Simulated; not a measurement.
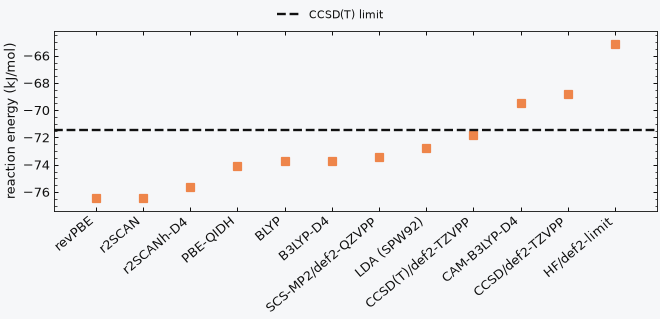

Electronic reaction energy of C₃H₈BF (CCB(C)F) + H₂S (S) → C₂H₆BFS (CCB(F)S) + CH₄ (C) (SMILES in brackets) at several levels (functionals in def2-TZVPP unless a basis is named), isolated molecules at PBE0-D4 triple-zeta geometries, minima by their frequencies, no zero-point or thermal terms. The line is frozen-core CCSD(T) at the basis limit (MP2 extrapolated from triple and quadruple zeta, plus CCSD(T) less MP2 in a smaller set). PBE-QIDH holds a correlation term that converges slowly with the basis, so part of the distance to the limit is basis error. No dispersion term is added to revPBE, r2SCAN, PBE-QIDH and BLYP. The distance of SCS-MP2/def2-QZVPP, CCSD(T)/def2-TZVPP and CCSD/def2-TZVPP to the limit includes basis error.

What do zero-point energy and temperature add?

Zero-point change 9.4 kJ/mol; at 298.15 K and 1 bar the CCSD(T) limit plus thermal terms gives an enthalpy of reaction of −63.3 and a free energy of −55.3 kJ/mol (harmonic PBE0-D4 modes, ideal gas).

Give the values.

```csv
level,kJ/mol,less CCSD(T) limit
revPBE,−76.5,−5.0
r2SCAN,−76.4,−5.0
r2SCANh-D4,−75.6,−4.2
PBE-QIDH,−74.1,−2.7
BLYP,−73.7,−2.3
B3LYP-D4,−73.7,−2.3
SCS-MP2/def2-QZVPP,−73.4,−2.0
LDA (SPW92),−72.7,−1.3
CCSD(T)/def2-TZVPP,−71.8,−0.4
CAM-B3LYP-D4,−69.5,1.9
CCSD/def2-TZVPP,−68.8,2.6
HF/def2-limit,−65.1,6.3
CCSD(T) limit,−71.4,0.0
```

Known limits of this run: one conformer of each flexible molecule.
